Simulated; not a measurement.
# Au-Pt-Au stack of (100) layers: electron–phonon coupling and resistivity, part 2 of 4

Wanted: the electron–phonon coupling λ, α²F(ω) and the phonon-limited resistivity of Au-Pt-Au stack of (100) layers, on meshes from cheap to dear.

DFT PBE, scalar-relativistic, plane waves, PAW; PAW set soft_1.

So far: Starting point; Rough relaxation; Relaxing cell and atoms.

## (4) Relaxing tightly for phonons

Phonons are second derivatives about the minimum, so the remaining forces must be small: the thresholds are tightened.

Input file input.yaml:

```yaml
crystal:
  lattice:
    - [2.7609871108, 0.0, 0.0]
    - [0.0, 2.7609871108, 0.0]
    - [0.0, 0.0, 31.6399998672]
  atoms:
    - { symbol: Au, position: [0.0, 0.0, 0.1678745347] }
    - { symbol: Pt, position: [0.5, 0.5, 0.2357774978] }
    - { symbol: Au, position: [0.0, 0.0, 0.3036804609] }
  periodic: [true, true, false]
kpoints:
  mp_grid: { grid: [9, 9, 1] }
hamiltonian:
  xc: pbe
  pseudopotentials: { kind: paw, paw: { folder: soft_1 } }
scf:
  occupations: { method: methfessel_paxton, width: 0.2 }
output:
  forces: true
  stress: true
  eigenvalues: true
relax:
  adjacent_minimum: "off"
  f_tol: 0.001
  max_steps: 60
  cell: { stress_2d_tol: 0.002 }
```

Run with:

```console
$ dft run input.yaml --threads 4 --pin off --max-ram 12288MiB --backend cpu --events-out ev --progress --plain --runs-dir out
```

Numbers of over 12 decimals in the logs are rounded to 6 here.

What it wrote:

```text
[the first part of the log is left out]
  E_paw        = -28947.448604  (= ΣΔE_a)
  E_vpaw       = -1110.586107  (= ΣTr[D̂ρ^β])
  E_aug_tail   = 0.004355  (compensation charges beyond the density's cutoff)
  E_ewald      = 100782.295676
  E_smearing   = 0.001642  (= −TS)
  E_closure    = -0.000000  (closes the sum)
  Σ components = -38826.129980   (vs F -38826.129980, Δ=0.00e0)
--- Forces (eV/Å), atoms counted from 1 ---
  atom   1  Au     0.00000000     0.00000000    -0.00001295
[...]
0.000000       0.000000       0.000000
  P = ½ c Tr σ = 0.0004 N/m
--- Band table (eV; the first three rows and the last of 15) ---
[...]
° read free of the cell's end (the report's vacuum.weakly_bound_levels)
--- Relaxed structure (5 steps of the walk, 4 accepted, 1 SCFs on fresh bases) ---
[...]
cell:  # Å, volume = 240.7749 Å³
    - [2.758591, 0, 0.0]
    - [0, 2.758591, 0.0]
    - [0.0, 0.0, 31.6399998672]
  atoms:
    - { symbol: Au, position: [0, 0, 0.167834] }
    - { symbol: Pt, position: [0.5, 0.5, 0.2357774978] }
    - { symbol: Au, position: [0, 0, 0.303721] }
```

Run time: 17 s. Hardware: 4 threads of Arm Neoverse V1, shared host; peak memory 0.62 GiB.

Little changed from the start: no atom moved by 0.005 Å and no cell edge by 0.1 %.

## (5) Lattice stability: q 2×2×1, k 6×6×1

Before any scattering is computed, the phonons show whether the structure is a minimum.

Input file input.yaml:

```yaml
crystal:
  lattice:
    - [2.7585911818, 0.0, 0.0]
    - [0.0, 2.7585911818, 0.0]
    - [0.0, 0.0, 31.6399998672]
  atoms:
    - { symbol: Au, position: [0.0, 0.0, 0.1678344847] }
    - { symbol: Pt, position: [0.5, 0.5, 0.2357774978] }
    - { symbol: Au, position: [0.0, 0.0, 0.3037205109] }
  periodic: [true, true, false]
kpoints:
  mp_grid: { grid: [6, 6, 1] }
hamiltonian:
  xc: pbe
  pseudopotentials: { kind: paw, paw: { folder: soft_1 } }
scf:
  occupations: { method: methfessel_paxton, width: 0.2 }
output:
  eigenvalues: true
phonons:
  method: dfpt
  qmesh: [2, 2, 1]
  temperatures: { t_max: 1000, t_step: 50 }
  qpath:
    path: [[0.0, 0.0, 0.0], [0.0, 0.5, 0.0], [0.5, 0.5, 0.0], [0.0, 0.0, 0.0]]
    npoints: 10
```

What it wrote:

```text
Warning: crystal.symmetry: narrowed to the stabiliser of the run's FFT grids — unitary ops 16 → 8. A phonons.method: dfpt run fills in the rows of the dynamical matrix that it does not solve by its symmetry operations, which is exact only for operations that map its FFT grids onto themselves: filled in by any other, the frequencies could depend on the order in which like atoms are typed, or, by more than the grids' own error, on where the crystal sits among the grids' points. Excluded: 8 operations. The run can therefore solve more perturbations, solve them on more k-points, or both, and cost more. [rest of the remark cut]
[...]
Crystal: 3 atoms, lattice volume = 240.775 Å³
Basis set: ecut = 420 eV, 4789 PW (Γ), exchange–correlation on 40×40×432 points (8 copies of the dense FFT grid, shifted against one another)
Bands: 34, of which v1, the nominal top of the filled ones, is band 28 counted from 1 (27 counted from 0)
Symmetry: 16 space group operations
k-points: 10 of 36 (irreducible under 8 space group operations)
[...]
SCF iter   1: F=—  HF=-38826.968079 eV  |F-HF|=—  |Δ(HF+E_count)|=         —  Δρ=3.21e-2  dr2=3.74e0  ethr=3.10e-3  ⟨swp⟩=13.8  Hψ=2476  notcnv=0
[...]
SCF iter  12: F=-38826.134359 eV  HF=-38826.134359 eV  |F-HF|=1.53e-10  |Δ(HF+E_count)|=  3.78e-10  S|Δr|=    0.00e0  Δρ=2.91e-8  dr2=2.13e-12  ethr=1.00e-12  ⟨swp⟩=22.0  Hψ=2862  notcnv=0
SCF 1 converged in 12 iterations: F = -38826.134359 eV  dr2 = 2.13e-12
[...]
phonons: the bands overlap, so this run is a metal and interpolates without the dipole-dipole term. If the crystal is really an insulator or semiconductor, its LO-TO splitting is missing
NSCF: frozen V_eff on 10 k-points
WARN: eigensolver did not converge (k=1): 1 band(s) unlocked after 2 eigensolves, warm-restarted (20 sweeps on the last) at ethr=2.96e-12 eV (storage-precision floor; scheduled 1.00e-12 eV) (lowest unlocked band 33, counted from 0; max residual 2.53e-5 eV among the unlocked bands, 2.53e-5 eV over every band; other slots of this pass that fall short are told together in one closing line; warning suppressed until the next SCF loop or pass starts)
WARN: eigensolver did not converge in 4 slots of this pass, the one above among them; of largest residual over every band (k=1): 1 band(s) unlocked (lowest unlocked band 33, counted from 0; max residual 2.53e-5 eV among the unlocked bands, 2.53e-5 eV over every band); of lowest unlocked band (k=1): band 33
[...]
DFPT response loops at q = (0, 0, 0) (fractional): preconditioner auto → none (partly filled bands, converged f_vac=0.744); β = 0.50; Broyden in place of MSR1
[...]
SCF converged after 12 iterations
Stability not checked: this state was not tested for a lower state beside it, because cold or Methfessel-Paxton smearing, or corrected tetrahedra, fill the levels in a way that the test cannot read (fill_not_monotonic; see scf.lower_state_search)
Free energy (F): -38826.134359 eV
[...]
Internal energy: -38826.140798 eV  (E = F + TS)
E sigma→0 (E₀):  -38826.135969 eV
Entropy (-TS):   0.006439 eV (2.146 meV/atom)
Fermi energy:    -5.174646 eV
[...]
--- Band table (eV; the first three rows and the last of 10) ---
  k-point 0: bands = [... 24 lower, -6.8125, -6.7663, -6.0099, -5.4586, -5.4586, -4.9007, -3.9573, -0.2465 (-0.2653°), ... 2 higher]
  k-point 1: bands = [... 24 lower, -7.1845, -7.1795, -6.2464, -5.4032, -5.2864, -5.0075, -2.2756, 0.2483 (0.2342°), ... 2 higher]
  k-point 2: bands = [... 24 lower, -7.4461, -6.1780, -6.1476, -5.8436, -5.4403, -3.3738, -0.0922, 0.3170 (0.3170°), ... 2 higher]
  k-point 9: bands = [... 24 lower, -5.6267, -5.6263, -3.6257, -1.3633, -1.3633, 1.4578, 1.4578, 1.8603, ... 2 higher]
  ° read free of the cell's end (the report's vacuum.weakly_bound_levels)
--- Phonons (Γ-DFPT): 6 representative perturbations + reference (Σ response iterations 25) ---
  ASR residual: 2.192e-4 → 0.000e0 eV/Å²; symmetrization residual: 2.213e-5 eV/Å²
  The last average, over the group as it would stand without the narrowing to the FFT grids, took up to 5.282e-6 eV/Å² of the zone centre's force constants
  ASR residual per site (eV/Å²): 9.05e-5 2.19e-4 9.66e-5
  Γ frequencies (cm⁻¹): 0.00 0.00 0.00 37.32 37.32 70.86 70.86 81.77 137.38
--- Phonons (arbitrary-q DFPT): 3 irreducible q on the 2×2×1 mesh ---
  q = [0.0000, 0.0000, 0.0000] (star 1, of the zone-centre solve; hermiticity 4.89e-6, symmetrization 3.22e-12, taken by the last average 5.83e-7): -0.00 0.00 0.00 37.32 37.32 70.86 70.86 81.77 137.38
  q = [0.0000, -0.5000, 0.0000] (star 2, 9 solved perturbations on 16 of 36 k-point pairs; hermiticity 1.06e-5, symmetrization 5.68e-9, taken by the last average 4.20e-7): 21.82 23.63 48.98 70.88 73.10 86.57 151.76 156.70 160.73
  q = [-0.5000, -0.5000, 0.0000] (star 1, 6 solved perturbations in 78 linear systems a pass and spin channel, the states on 16 of 36 k-point pairs; hermiticity 6.97e-6, symmetrization 1.92e-9, taken by the last average 4.39e-7): 59.93 73.34 86.94 111.26 111.26 146.08 146.08 154.23 154.23
  sum rule: each row above includes the acoustic sum rule's correction from the zone centre's row sums; it moved no ω² by more than (0.55 cm⁻¹)²
  mesh force constants: q→R imaginary residual 1.41e-17; ASR residual 2.192e-4 → 0.000e0 eV/Å²; symmetrization residual 4.441e-15 eV/Å²
  interpolated dispersion: 31 rows × 9 modes
  density of states and harmonic sums: on the 22×22×1 q-mesh, interpolated from the force constants of a 2×2×1 supercell (no non-analytic term)
  largest difference from the sums on the solved wave vectors: F 7.95e-2 eV, S 1.32e-4 and C_V 5.27e-5 eV/K
  zero-point energy: 0.050906 eV/cell   skipped modes (ω ≤ 0): 14, of them read as no rigid motion or as one in doubt: 11 (1.322e-1 modes/cell left out, lowest -19.10 cm⁻¹)   left out of the sums: 1.54e-2 of the cell's modes: C_V's classical limit lies that fraction below 3 k_B per atom; for a crystal, a wire or a layer, F and S can be off by more, and a phonons.interpolated_qmesh denser along its periods is the remedy for the sampling
```

Wall time 97 s (4 threads); peak memory 0.95 GiB; 6 min of CPU time.

Numbers from this step:

- share of imaginary modes in the plain interpolation between solved wavevectors: 0.0141
- highest frequency, solved or plainly interpolated: 160.7 cm⁻¹

Solved on the 2×2×1 mesh alone; all other wavevectors are interpolated. Phonon branches along the path, in cm⁻¹:

| point | branch 1 | branch 2 | branch 3 | branch 4 | branch 5 | branch 6 | branch 7 | branch 8 | branch 9 |
| --- | --- | --- | --- | --- | --- | --- | --- | --- | --- |
| Γ | 0 | 0 | 0 | 37 | 37 | 71 | 71 | 82 | 137 |
| X | 22 | 24 | 49 | 71 | 73 | 87 | 152 | 157 | 161 |
| M | 60 | 73 | 87 | 111 | 111 | 146 | 146 | 154 | 154 |
| Γ | 0 | 0 | 0 | 37 | 37 | 71 | 71 | 82 | 137 |

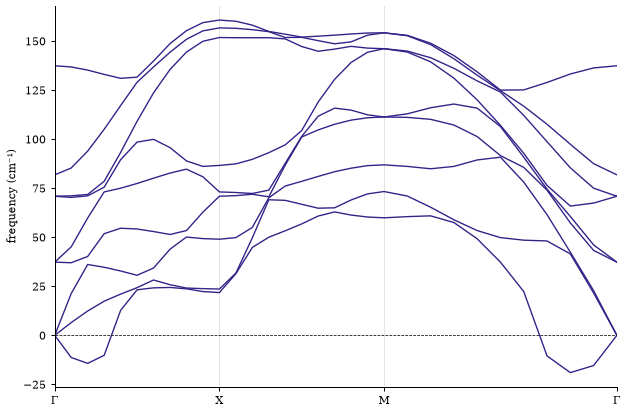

Phonon branches along the path.

Lowest modes at the softest wavevector of the mesh. Modes at q = (0.000, 0.500, 0.000), with each element's share of the kinetic energy:

| mode | frequency (cm⁻¹) | Au % | Pt % |
| --- | --- | --- | --- |
| 1 | 21.8 | 100 | 0 |
| 2 | 23.6 | 100 | 0 |
| 3 | 49.0 | 87 | 13 |
| 4 | 70.9 | 13 | 87 |
| 5 | 73.1 | 100 | 0 |
| 6 | 86.6 | 0 | 100 |

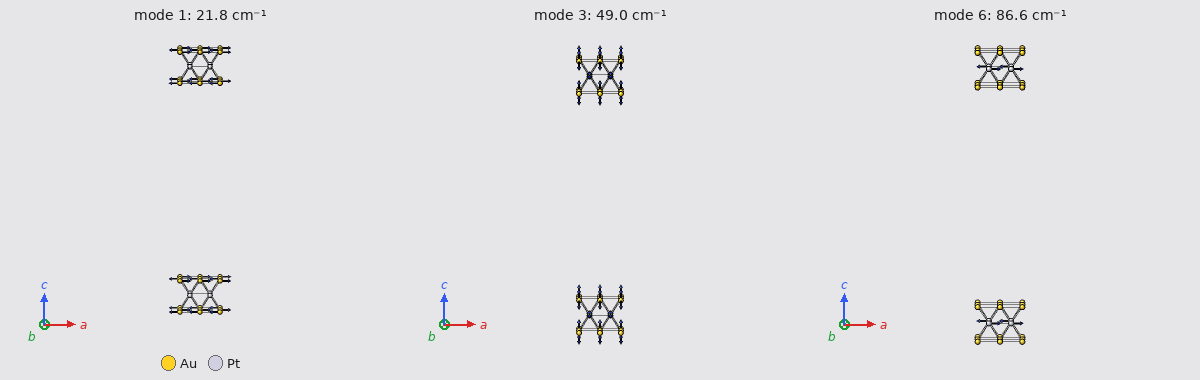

Displacement patterns of modes 1, 3 and 6 at q = (0.000, 0.500, 0.000); arrows are exaggerated. 2×2×2 cells are drawn. Some periodic images of atoms are drawn too.

Among the solved wavevectors the lowest mode, translations apart, is 21.8 cm⁻¹, so these are real on this k mesh.

## (6) Electron–phonon run: q 2×2×1, k 6×6×1, scattering 12×12×1

The cheapest meshes give a first estimate and the cost of a run.

Changes to input.yaml since step 5:

```diff
@@ -26 +26,6 @@
     npoints: 10
+  electrical_resistivity:
+    mesh: [12, 12, 1]
+    temperatures: [20.0, 50.0, 77.0, 100.0, 150.0, 200.0, 300.0, 400.0, 600.0, 800.0]
+  superconductivity: { mesh: [12, 12, 1], eliashberg_equations: false }
+  electron_occupations: "off"
```

What it wrote:

```text
[the first part of the log is left out]
  E_hartree    = 109909.081194
  E_xc         = -661.125418
  E_vxc        = -791.689697  (∫ρ·V_xc dr)
  E_paw        = -28947.410213  (= ΣΔE_a)
  E_vpaw       = -1110.490603  (= ΣTr[D̂ρ^β])
  E_aug_tail   = 0.004355  (compensation charges beyond the density's cutoff)
  E_ewald      = 100782.295684
  E_smearing   = 0.006439  (= −TS)
  E_closure    = -0.000000  (closes the sum)
  Σ components = -38826.134359   (vs F -38826.134359, Δ=0.00e0)
--- Band table (eV; the first three rows and the last of 10) ---
  k-point 0: bands = ["-110.0707", "-110.0707", "-102.7167", "-61.3789", "-61.3789", "-61.3788", "-61.3788", "-61.3762", "-61.3749", "-56.9213", "-56.7536", "-56.7536", "-13.6011", "-12.0632", "-11.3401", "-11.0026", "-10.7640", "-9.3012", "-8.6831", "-8.0293", "-8.0293", "-7.8253", "-7.5459", "-7.5459", "-6.8125", "-6.7663", "-6.0099", "-5.4586", "-5.4586", "-4.9007", "-3.9573", "-0.2465 (-0.2653°)", "-0.0089", "0.8908"]
  k-point 1: bands = ["-110.0687", "-110.0687", "-102.7137", "-61.4283", "-61.4281", "-61.3750", "-61.3749", "-61.3715", "-61.3708", "-56.9152", "-56.8206", "-56.7483", "-12.9487", "-11.5463", "-10.9947", "-10.4037", "-10.2497", "-9.0192", "-8.9415", "-8.4114", "-8.3097", "-7.9315", "-7.5790", "-7.5226", "-7.1845", "-7.1795", "-6.2464", "-5.4032", "-5.2864", "-5.0075", "-2.2756", "0.2483 (0.2342°)", "0.5892", "1.3841"]
  k-point 2: bands = ["-110.0647", "-110.0646", "-102.7077", "-61.5264", "-61.5258", "-61.3672", "-61.3672", "-61.3624", "-61.3620", "-56.9530", "-56.9030", "-56.7376", "-11.6628", "-11.1699", "-10.6819", "-9.4477", "-9.3080", "-9.2616", "-8.5014", "-8.2621", "-8.1021", "-7.9300", "-7.8539", "-7.7188", "-7.4461", "-6.1780", "-6.1476", "-5.8436", "-5.4403", "-3.3738", "-0.0922", "0.3170 (0.3170°)", "1.8508", "1.8592"]
  k-point 9: bands = ["-110.0546", "-110.0546", "-102.6928", "-61.5556", "-61.5556", "-61.5553", "-61.5553", "-61.3403", "-61.3400", "-56.9919", "-56.9919", "-56.8734", "-11.1594", "-10.7176", "-10.6155", "-10.4198", "-10.4198", "-9.3616", "-9.3616", "-7.6776", "-6.7068", "-6.7068", "-6.6728", "-5.7572", "-5.6267", "-5.6263", "-3.6257", "-1.3633", "-1.3633", "1.4578", "1.4578", "1.8603", "2.5248", "3.2949"]
  ° read free of the cell's end (the report's vacuum.weakly_bound_levels)
--- Phonons (Γ-DFPT): 6 representative perturbations + reference (Σ response iterations 27) ---
  ASR residual: 9.972e-5 → 0.000e0 eV/Å²; symmetrization residual: 2.577e-7 eV/Å²
  The last average, over the group as it would stand without the narrowing to the FFT grids, took up to 1.105e-7 eV/Å² of the zone centre's force constants
  ASR residual per site (eV/Å²): 1.15e-5 9.97e-5 1.13e-5
  Γ frequencies (cm⁻¹): 0.00 0.00 0.00 37.32 37.32 70.87 70.87 81.77 137.38
--- Phonons (arbitrary-q DFPT): 3 irreducible q on the 2×2×1 mesh ---
  q = [0.0000, 0.0000, 0.0000] (star 1, of the zone-centre solve; hermiticity 5.69e-8, symmetrization 3.22e-12, taken by the last average 1.22e-8): -0.00 -0.00 0.00 37.32 37.32 70.87 70.87 81.77 137.38
  q = [0.0000, -0.5000, 0.0000] (star 2, 9 solved perturbations on 16 of 36 k-point pairs; hermiticity 3.73e-8, symmetrization 2.67e-10, taken by the last average 6.99e-9): 21.82 23.63 48.98 70.88 73.10 86.57 151.76 156.70 160.73
  q = [-0.5000, -0.5000, 0.0000] (star 1, 6 solved perturbations in 78 linear systems a pass and spin channel, the states on 16 of 36 k-point pairs; hermiticity 1.23e-8, symmetrization 6.11e-11, taken by the last average 7.30e-9): 59.93 73.34 86.93 111.26 111.26 146.08 146.08 154.23 154.23
  sum rule: each row above includes the acoustic sum rule's correction from the zone centre's row sums; it moved no ω² by more than (0.37 cm⁻¹)²
  mesh force constants: q→R imaginary residual 1.41e-17; ASR residual 9.972e-5 → 0.000e0 eV/Å²; symmetrization residual 5.329e-15 eV/Å²
  interpolated dispersion: 31 rows × 9 modes
  density of states and harmonic sums: on the 22×22×1 q-mesh, interpolated from the force constants of a 2×2×1 supercell (no non-analytic term)
  largest difference from the sums on the solved wave vectors: F 7.96e-2 eV, S 1.32e-4 and C_V 5.27e-5 eV/K
  zero-point energy: 0.050906 eV/cell   skipped modes (ω ≤ 0): 14, of them read as no rigid motion or as one in doubt: 11 (1.322e-1 modes/cell left out, lowest -19.10 cm⁻¹)   left out of the sums: 1.54e-2 of the cell's modes: C_V's classical limit lies that fraction below 3 k_B per atom; for a crystal, a wire or a layer, F and S can be off by more, and a phonons.interpolated_qmesh denser along its periods is the remedy for the sampling
Error: electrical resistivity: the mode of lowest frequency at the wavevector [0.0833, 0.0833, 0.0000] is imaginary, -18.94 cm⁻¹ (written negative): every mode at the wavevectors of the force constants' own supercell is real, and this one is interpolated between them; take force constants of more repeats (phonons.supercell, under dfpt phonons.qmesh), or, with a block electrical_resistivity or superconductivity, name a file of force constants under which the crystal is stable (phonons.electron_phonon_force_constants)
The harmonic force constants that this run solved are whole in <dir>
```

Wall time 94 s (4 threads); peak memory 1 GiB.

The run ended with an error.

The program's message: “electrical resistivity: the mode of lowest frequency at the wavevector [0.0833, 0.0833, 0.0000] is imaginary, -18.94 cm⁻¹ (written negative): every mode at the wavevectors of the force constants' own …”

The run stops because a mode is imaginary on the scattering mesh, where no scattering rate is defined; denser k meshes, other smearings and, between solved wavevectors, finer q meshes show whether the instability is real.

[end of part 2 of 4]

[Logs are printed without paths, hosts, clocks, repeated set-up lines and the standing remarks that a program may print on its own settings, such as how far it seeks lower states.]

[Hosts, paths, dates, database ids (printed as entryN), source tags and the programs' standing remarks are cut or masked in the printed files.]
